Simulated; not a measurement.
Single-point calculation of Mo

Mo (1 atom in the cell), computed with DFT, LDA, all-electron LAPW.

The run did not end well.

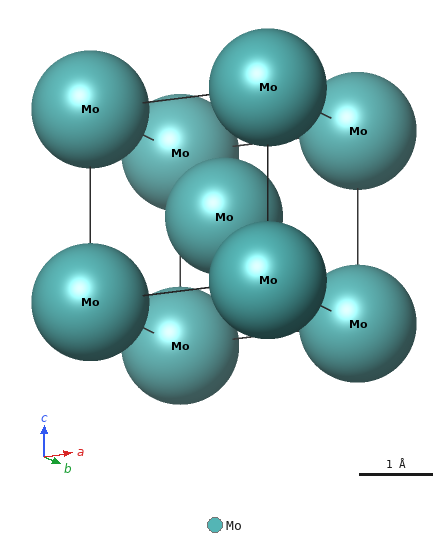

Figure 1. The input geometry (spheres-only view of the cell 2 times as large as that of the calculation, set on its symmetry axes, seen at an oblique angle). An atom can appear more than once, as a periodic image.

## The input
```yaml
crystal:
  lattice:
    - [-1.3682600795, 1.3682600795, 1.3682600795]
    - [1.3682600795, -1.3682600795, 1.3682600795]
    - [1.3682600795, 1.3682600795, -1.3682600795]
  atoms:
    - { symbol: Mo, position: [0.0, 0.0, 0.0] }
  symmetry: { detect: false }
kpoints:
  mp_grid: { grid: [17, 17, 17] }
scf:
  occupations: { method: fermi_dirac, width: 0.08 }
  mixing: { preconditioner: kerker }
hamiltonian:
  xc: lda
  pseudopotentials: { kind: all_electron, lapw: { basis_error: 0.001 } }
output:
  forces: true
  stress: true
  eigenvalues: true
  populations: true
```

Machine: 1 thread of Arm Neoverse V2, 24 GiB of memory available, shared host.

Launched with:
```bash
dft run input.yaml --threads 1 --pin off --max-ram 2048MiB --backend cpu --events-out ev --progress --plain --runs-dir out
```

## Output
```
Mo: projections on atomic orbitals take those of the free atom 1s2 2s2 2p6 3s2 3p6 3d10 4s2 4p6 4d5 5s1, of charge +0.00 (hamiltonian.pseudopotentials.projection_atoms)
LAPW: plane waves up to 9.363 Å⁻¹, error target 1.0e-3 eV per atom; small_component_spin mean_spin; Mo in spheres of 1.185 Å, 32 of its electrons in bands, Dirac shells [] (how accurate: hamiltonian.pseudopotentials.lapw.basis_error, Limitations)
Engine: dft, aarch64-unknown-linux-gnu
Pseudopotentials: kind: all_electron
Pseudopotential: Mo, LAPW, valence charge 32, lapw/all_electron/scalar/gaussian/Mo, Koelling and Harmon's equation, gaussian nucleus
Functional definition: SPW92
  exchange = slater_x
  correlation = pw_c
Crystal: 1 atoms, lattice volume = 10.246 Å³
Basis set: ecut = 333.97467010026924 eV, 141 PW (Γ), exchange–correlation at level 2
Bands: 20, of which v1, the nominal top of the filled ones, is band 16 counted from 1 (15 counted from 0)
Symmetry: 1 space group operations
k-points: 2457 of 4913 (time reversal used)
Non-local potential: Mo, projectors of the file, none
Initial density: superposition of atomic densities (chi_scale 0.1, normalization cell)
Initial wavefunctions: plane waves of lowest kinetic energy (no species holds an atomic orbital)
Functional: x = slater, c = lda
iter 1 solved again at ethr=4.13e-4 eV; its pass at ethr=1.00e-1 eV (dr2=1.32e-1 eV) is discarded
SCF iter   1: F=—  HF=-110062.408374 eV  |F-HF|=—  |Δ(HF+E_count)|=         —  Δρ=5.44e-2  dr2=1.33e-1  ethr=4.13e-4  ⟨swp⟩=2.7  Hψ=320727  notcnv=0
SCF iter   2: F=—  HF=-110062.190033 eV  |F-HF|=—  |Δ(HF+E_count)|=   2.18e-1  Δρ=2.69e-2  dr2=3.80e-2  ethr=4.13e-4  ⟨swp⟩=2.0  Hψ=152336  notcnv=0
SCF iter   3: F=—  HF=-110062.172042 eV  |F-HF|=—  |Δ(HF+E_count)|=   1.80e-2  Δρ=1.24e-2  dr2=1.03e-2  ethr=1.19e-4  ⟨swp⟩=2.0  Hψ=143170  notcnv=0
SCF iter   4: F=—  HF=-110062.171455 eV  |F-HF|=—  |Δ(HF+E_count)|=         —  Δρ=4.34e-3  dr2=1.59e-3  ethr=3.22e-5  ⟨swp⟩=2.0  Hψ=143168  notcnv=0
```

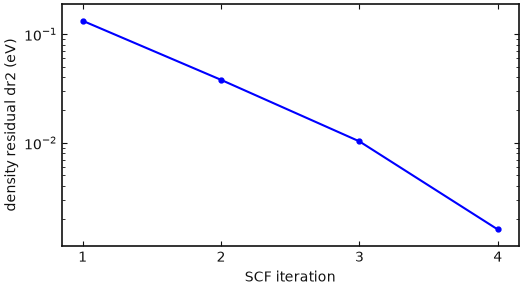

Figure 2. Convergence of the self-consistent field: density residual dr2 against the SCF iteration. The run ended after 4 iterations.

```
the basis was enlarged: its passes take 47.4 KiB over the memory plan, 1 of 1 planned eigensolver slots
```

## What the run reported

```csv
quantity,value
outcome,stopped at the time limit
space group (tolerance 0.01 Å),Im-3m (229)
wall time,2.2 min
peak memory,1.9 GiB
```

## Diagnosis

Settings chosen away from the usual ones: scf.mixing.preconditioner = "kerker", crystal.symmetry = {"detect": false}. The run was cut off by its time limit, so the output is incomplete.
